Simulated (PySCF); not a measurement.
Geometry relaxation of CH7ClNSi2

System: CH7ClNSi2, multiplicity 2.
Method: PBE0-D3(BJ)/def2-SVP geometry optimisation, gas phase (PySCF 2.14.0).

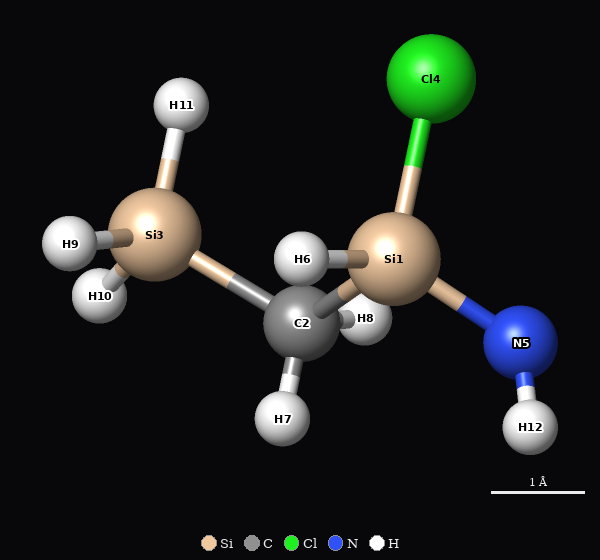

*The starting structure (ball-and-stick view, seen at a tilt; atoms are numbered from 1 in the order of the input).*

Bond lengths as drawn: Cl–Si 2.04 Å, C–H 1.07 to 1.08 Å, C–Si 1.90 to 2.00 Å, H–N 1.01 Å, H–Si 1.45 to 1.50 Å and N–Si 1.65 Å.

### The input
```
{"job": {"xc": "PBE0", "basis": "def2-SVP", "d3": "d3bj", "grid": 2, "kind": "geom", "shake": 0.01}, "charge": 0, "multiplicity": 2}
Si     0.705230    -1.229976     0.376383
C     -0.662550     0.059078    -0.305703
Si    -0.162881     1.877273    -0.089091
Cl     2.408739    -0.811069    -0.664558
N      0.028813    -2.627286    -0.193721
H      0.931532    -0.797628     1.752152
H     -1.571027    -0.158772     0.224001
H     -0.803537    -0.169419    -1.355525
H      0.026477     2.166527     1.365496
H     -1.276893     2.651340    -0.596403
H      1.066957     2.172096    -0.815791
H     -0.652369    -3.159749     0.319760
```

The first line tells a small driver script what to run in PySCF; the rest is the geometry in Å.

Launched with:
```bash
OMP_NUM_THREADS=1 python <driver script> task.json out
```

### Output
```
step   0  E = -1135.34556085  max force = 0.061829
step   1  E = -1135.35940596  max force = 0.023371
step   2  E = -1135.36166055  max force = 0.008165
step   3  E = -1135.36217693  max force = 0.004230
step   4  E = -1135.36232102  max force = 0.001452
step   5  E = -1135.36237162  max force = 0.000608
step   6  E = -1135.36240218  max force = 0.000785
step   7  E = -1135.36243123  max force = 0.001060
step   8  E = -1135.36248896  max force = 0.001465
step   9  E = -1135.36256042  max force = 0.001486
step  10  E = -1135.36261656  max force = 0.001133
step  11  E = -1135.36263792  max force = 0.000371
step  12  E = -1135.36264217  max force = 0.000183
optimisation converged
```

### Trajectory as extended XYZ (Å, eV, eV/Å), 9 of the 13 frames kept, from step=0 to step=12
```
12
Properties=species:S:1:pos:R:3:forces:R:3 step=0 energy=-30894.32632
Si    0.7052   -1.2300    0.3764   -0.9318   3.1794  -0.6815
C    -0.6625    0.0591   -0.3057    2.0091  -0.4830   0.6292
Si   -0.1629    1.8773   -0.0891   -0.1079  -1.0894   0.6097
Cl    2.4087   -0.8111   -0.6646    0.5925  -0.0507  -0.1646
N     0.0288   -2.6273   -0.1937   -0.0695  -1.5803  -0.7567
H     0.9315   -0.7976    1.7522    0.1868  -0.3468   0.7168
H    -1.5710   -0.1588    0.2240   -0.9464  -0.0788   0.4767
H    -0.8035   -0.1694   -1.3555   -0.1286  -0.1246  -0.6189
H     0.0265    2.1665    1.3655    0.0340   0.0629   0.0005
H    -1.2769    2.6513   -0.5964   -0.6145   0.6973  -0.3138
H     1.0670    2.1721   -0.8158    0.5058   0.1845  -0.3213
H    -0.6524   -3.1597    0.3198   -0.5296  -0.3705   0.4239
12
Properties=species:S:1:pos:R:3:forces:R:3 step=2 energy=-30894.76442
Si    0.6225   -1.1857    0.2859   -0.1665   0.4199  -0.0343
C    -0.6342    0.0978   -0.3107    0.2384  -0.0718   0.1147
Si   -0.1646    1.9151   -0.0616    0.0428  -0.1204  -0.0102
Cl    2.4396   -0.8713   -0.6618   -0.1342   0.0139   0.0399
N     0.0388   -2.7413   -0.2232    0.0182  -0.2490  -0.2622
H     0.8996   -1.0877    1.7502   -0.0473   0.0470  -0.0228
H    -1.5980   -0.0738    0.2011    0.0367  -0.0607   0.0329
H    -0.8125   -0.0629   -1.3880    0.0429  -0.0705   0.0057
H     0.0481    2.1841    1.3930    0.0119   0.0146   0.0082
H    -1.2687    2.7926   -0.5562   -0.0146  -0.0063   0.0066
H     1.0841    2.2391   -0.8094    0.0075   0.0138   0.0049
H    -0.6143   -3.2346    0.3931   -0.0359   0.0697   0.1167
12
Properties=species:S:1:pos:R:3:forces:R:3 step=3 energy=-30894.77847
Si    0.6121   -1.1781    0.2825   -0.0637   0.2175   0.0057
C    -0.6318    0.0915   -0.3100    0.0714  -0.0253   0.0275
Si   -0.1540    1.9023   -0.0602    0.0129  -0.0273  -0.0073
Cl    2.4206   -0.8358   -0.6616   -0.0265  -0.0195   0.0170
N     0.0383   -2.7416   -0.2357    0.0472  -0.1456  -0.1598
H     0.8691   -1.0600    1.7469   -0.0091  -0.0196   0.0171
H    -1.5908   -0.0896    0.2064   -0.0049  -0.0078   0.0120
H    -0.8051   -0.0790   -1.3861    0.0005  -0.0256  -0.0101
H     0.0662    2.1704    1.3941    0.0075   0.0026  -0.0011
H    -1.2608    2.7810   -0.5478   -0.0011   0.0027   0.0100
H     1.0930    2.2272   -0.8112   -0.0063   0.0045   0.0019
H    -0.6163   -3.2169    0.3950   -0.0280   0.0435   0.0871
12
Properties=species:S:1:pos:R:3:forces:R:3 step=4 energy=-30894.78239
Si    0.6026   -1.1730    0.2794    0.0285   0.0600   0.0325
C    -0.6339    0.0910   -0.3133   -0.0174  -0.0067  -0.0152
Si   -0.1491    1.8979   -0.0614   -0.0032   0.0221  -0.0012
Cl    2.4149   -0.8262   -0.6501    0.0274  -0.0027  -0.0039
N     0.0457   -2.7462   -0.2459    0.0119  -0.0747  -0.0581
H     0.8475   -1.0600    1.7467   -0.0128  -0.0266   0.0134
H    -1.5910   -0.0932    0.2059   -0.0109   0.0174  -0.0020
H    -0.8064   -0.0844   -1.3890   -0.0098  -0.0024  -0.0011
H     0.0834    2.1610    1.3920    0.0052  -0.0051  -0.0018
H    -1.2577    2.7818   -0.5357    0.0019   0.0025   0.0081
H     1.0930    2.2242   -0.8189   -0.0050  -0.0009  -0.0061
H    -0.6085   -3.2015    0.4026   -0.0157   0.0172   0.0356
12
Properties=species:S:1:pos:R:3:forces:R:3 step=6 energy=-30894.78460
Si    0.5971   -1.1734    0.2812    0.0075  -0.0352  -0.0080
C    -0.6362    0.0925   -0.3179   -0.0080  -0.0103  -0.0063
Si   -0.1432    1.8984   -0.0683    0.0042   0.0068  -0.0007
Cl    2.4264   -0.8196   -0.6131    0.0039   0.0084   0.0040
N     0.0558   -2.7553   -0.2574   -0.0022   0.0294   0.0404
H     0.8112   -1.0819    1.7555   -0.0041  -0.0057  -0.0019
H    -1.5926   -0.0862    0.2050   -0.0008   0.0123  -0.0023
H    -0.8139   -0.0855   -1.3924   -0.0001   0.0010   0.0025
H     0.1239    2.1507    1.3810    0.0056  -0.0023  -0.0008
H    -1.2597    2.7890   -0.5099   -0.0021  -0.0009   0.0041
H     1.0816    2.2259   -0.8527   -0.0036   0.0011  -0.0073
H    -0.6099   -3.1831    0.4013   -0.0003  -0.0044  -0.0237
12
Properties=species:S:1:pos:R:3:forces:R:3 step=8 energy=-30894.78696
Si    0.5847   -1.1792    0.3031   -0.0576  -0.0620  -0.0337
C    -0.6370    0.0936   -0.3137    0.0134   0.0199   0.0208
Si   -0.1204    1.8986   -0.0897    0.0167  -0.0321  -0.0061
Cl    2.4477   -0.7975   -0.5092   -0.0279   0.0026   0.0070
N     0.0675   -2.7580   -0.2749    0.0204   0.0754   0.0458
H     0.7353   -1.1266    1.7872    0.0107   0.0214  -0.0065
H    -1.5920   -0.0616    0.2193    0.0069  -0.0091   0.0026
H    -0.8292   -0.0906   -1.3845    0.0157  -0.0144   0.0001
H     0.2392    2.1429    1.3407    0.0070   0.0058  -0.0011
H    -1.2593    2.7947   -0.4560   -0.0051  -0.0007   0.0034
H     1.0512    2.2231   -0.9526   -0.0016   0.0039  -0.0011
H    -0.6473   -3.1680    0.3428    0.0013  -0.0106  -0.0312
12
Properties=species:S:1:pos:R:3:forces:R:3 step=9 energy=-30894.78890
Si    0.5679   -1.1838    0.3274   -0.0764  -0.0533  -0.0300
C    -0.6401    0.0951   -0.3051    0.0105   0.0343   0.0301
Si   -0.0949    1.8959   -0.1104    0.0175  -0.0402  -0.0051
Cl    2.4557   -0.7739   -0.4110   -0.0255   0.0003   0.0015
N     0.0788   -2.7557   -0.2899    0.0293   0.0681   0.0266
H     0.6654   -1.1598    1.8165    0.0150   0.0269  -0.0051
H    -1.5930   -0.0376    0.2377    0.0072  -0.0171   0.0014
H    -0.8442   -0.0984   -1.3719    0.0189  -0.0205  -0.0015
H     0.3522    2.1367    1.2956    0.0054   0.0087  -0.0020
H    -1.2480    2.8000   -0.4064   -0.0037   0.0009   0.0027
H     1.0225    2.2127   -1.0447    0.0013   0.0022   0.0018
H    -0.6816   -3.1600    0.2746    0.0006  -0.0103  -0.0203
12
Properties=species:S:1:pos:R:3:forces:R:3 step=10 energy=-30894.79043
Si    0.5469   -1.1862    0.3525   -0.0583  -0.0244  -0.0095
C    -0.6477    0.0971   -0.2936   -0.0035   0.0296   0.0257
Si   -0.0687    1.8905   -0.1300    0.0121  -0.0248  -0.0025
Cl    2.4527   -0.7456   -0.3193   -0.0072  -0.0024  -0.0042
N     0.0926   -2.7502   -0.3029    0.0249   0.0327  -0.0013
H     0.6000   -1.1840    1.8439    0.0105   0.0178  -0.0015
H    -1.5982   -0.0145    0.2577    0.0042  -0.0144  -0.0025
H    -0.8608   -0.1083   -1.3564    0.0140  -0.0157  -0.0023
H     0.4600    2.1296    1.2475    0.0012   0.0069  -0.0017
H    -1.2266    2.8076   -0.3617   -0.0008   0.0020   0.0008
H     0.9962    2.1934   -1.1278    0.0029  -0.0007   0.0025
H    -0.7059   -3.1580    0.2026    0.0001  -0.0066  -0.0034
12
Properties=species:S:1:pos:R:3:forces:R:3 step=12 energy=-30894.79113
Si    0.5380   -1.1839    0.3576    0.0005   0.0053   0.0085
C    -0.6558    0.0986   -0.2874   -0.0060  -0.0012   0.0039
Si   -0.0640    1.8877   -0.1314    0.0023   0.0031  -0.0036
Cl    2.4417   -0.7346   -0.3157    0.0069  -0.0001  -0.0017
N     0.0979   -2.7458   -0.3067   -0.0027  -0.0040  -0.0094
H     0.5961   -1.1778    1.8486   -0.0022  -0.0011   0.0004
H    -1.6070   -0.0125    0.2622   -0.0003   0.0008  -0.0019
H    -0.8644   -0.1124   -1.3501    0.0010   0.0004  -0.0013
H     0.4682    2.1324    1.2438   -0.0004  -0.0009   0.0006
H    -1.2152    2.8127   -0.3664    0.0004   0.0001   0.0003
H     1.0025    2.1776   -1.1313   -0.0011  -0.0005   0.0000
H    -0.6974   -3.1706    0.1893    0.0016  -0.0019   0.0043
```

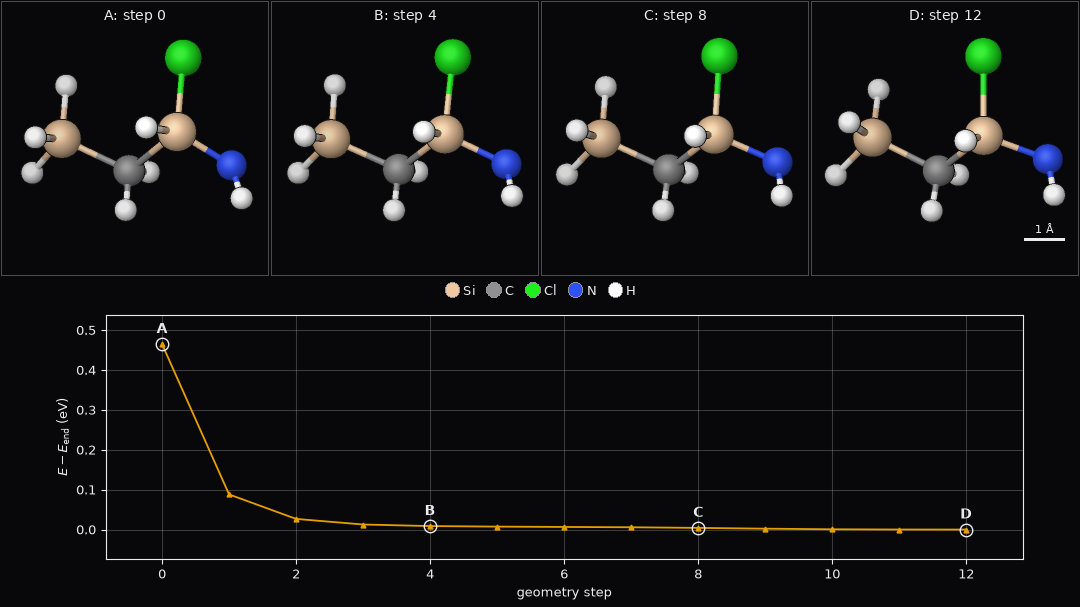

*Frames of the relaxation (ball-and-stick view, seen at a tilt) above the curves, on which the letters mark them (steps are counted from 0).*

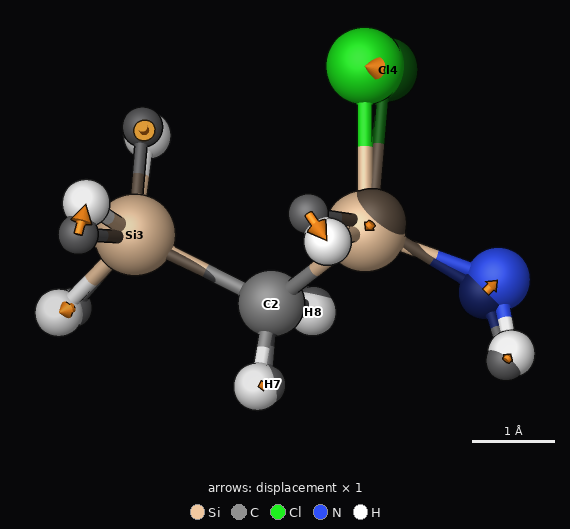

*Start (faint) and end (solid) with the displacements as orange arrows, at true length (ball-and-stick view, seen at a tilt). The two geometries are laid on each other by the best rigid fit.*

Over 12 geometry steps the energy falls by 0.465 eV. Largest force component: 3.2 eV/Å at the start, 0.0094 eV/Å at the end. The atom that moves furthest after the best rigid fit is H6 (0.44 Å). Largest moves by element: H 0.44 Å, Cl 0.38 Å, N 0.22 Å, Si 0.14 Å, C 0.03 Å. Among the contacts that change: Si1–C2 1.999 → 1.867 Å, Si1–N5 1.654 → 1.754 Å, Si3–H10 1.448 → 1.495 Å, Si1–H6 1.460 → 1.492 Å. Among the angles that change: N5–Si1–H6 129.7° → 113.1°, Si1–N5–H12 123.3° → 112.3°, C2–Si1–N5 98.5° → 108.7°. (Atoms are counted from 1 in the order of the input.)

### Key numbers

| quantity | value |
| --- | --- |
| outcome | converged |
| total energy | −1135.362642 hartree |
| ⟨S²⟩ | 0.754 |
| dipole moment | 2.94 D |
| point group | C1 |
| hardware | 1 CPU thread, shared host |
| wall time | 5.6 min |
| peak memory | 0.63 GiB |

Hardware used: one thread of Intel Xeon Platinum 8175M. The machine was shared with other jobs.
